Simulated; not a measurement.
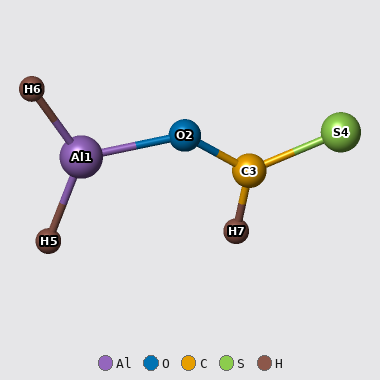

The system is CH3AlOS, SMILES [AlH2][O]C=S; the picture shows the reference structure. The first coordinate is: dihedral H5–Al1–O2–C3; the second: dihedral Al1–O2–C3–S4. Nothing is relaxed (all other coordinates rigid). The grid has 18 × 18 points; 164 points were computed and 160 follow by symmetry. Energies are in cm⁻¹, from the relaxed molecule at the same level. The calculation used RKS PBE0-D4/def2-SVP.

Its coordinates:

```xyz
7

Al   -0.8867    1.0250    0.5313
O     0.4738   -0.0442    0.3561
C     0.8784   -0.9778   -0.4817
S     2.2558   -1.8159   -0.3472
H    -2.0184    0.9388   -0.5685
H    -0.8239    1.9670    1.7885
H     0.1822   -1.1609   -1.3241
```

Range: dihedral H5–Al1–O2–C3 from −180 to 160°; dihedral Al1–O2–C3–S4 from −180 to 160°.

### What landscape does the calculation give?

The lowest grid point is at dihedral H5–Al1–O2–C3 = −80°, dihedral Al1–O2–C3–S4 = 0°, −1712 cm⁻¹ from the relaxed molecule at the same level; the map holds 2 wells of about this depth. There are further wells near dihedral H5–Al1–O2–C3 = 0°, dihedral Al1–O2–C3–S4 = −180° (1713 cm⁻¹ above the lowest at that grid point); dihedral H5–Al1–O2–C3 = −180°, dihedral Al1–O2–C3–S4 = −180° (1756 cm⁻¹ above the lowest at that grid point). The highest grid point, dihedral H5–Al1–O2–C3 = −100°, dihedral Al1–O2–C3–S4 = 120°, lies 2858 cm⁻¹ above the lowest. On the interpolated surface the easiest way out of the lowest well to a well of about the same depth near dihedral H5–Al1–O2–C3 = 80°, dihedral Al1–O2–C3–S4 = 0° passes a barrier of about 860 cm⁻¹. Round the minimum the valley is strongly tilted: raising dihedral H5–Al1–O2–C3 shifts the best value of dihedral Al1–O2–C3–S4 downwards (coupling k₁₂/√(k₁₁k₂₂) about 0.9).

```tsv
dihedral Al1–O2–C3–S4 ↓, dihedral H5–Al1–O2–C3 →	−160	−120	−80	−40	0	40	80	120	160
160	188	695	794	334	38	396	816	616	158
120	287	948	1085	439	97	576	1134	812	204
80	−308	428	911	263	−399	−10	834	758	−118
40	−1217	−1107	−386	−236	−992	−1327	−702	−41	−424
0	−812	−1482	−1712	−1281	−864	−1281	−1712	−1482	−812
−40	−424	−41	−702	−1327	−992	−236	−386	−1107	−1217
−80	−118	758	834	−10	−399	263	911	428	−308
−120	204	812	1134	576	97	439	1085	948	287
−160	158	616	816	396	38	334	794	695	188
```

The table holds every second grid line.

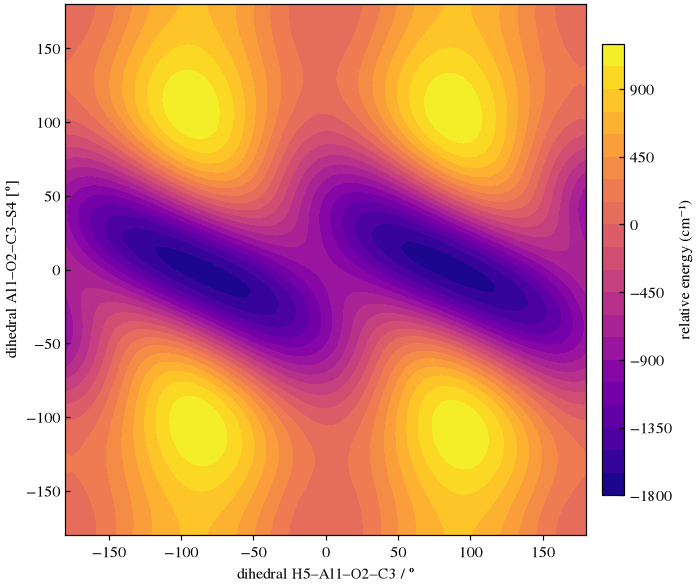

Drawn: filled contours. Between grid points the surface is interpolated.

Each point was launched as `dft run input.yaml --threads 1 --pin off --max-ram 2560MiB --backend cpu --events-out ev --progress --plain --runs-dir out`. The whole map (164 points run) took 8 min on 1 thread of Arm Neoverse V1 (shared host).
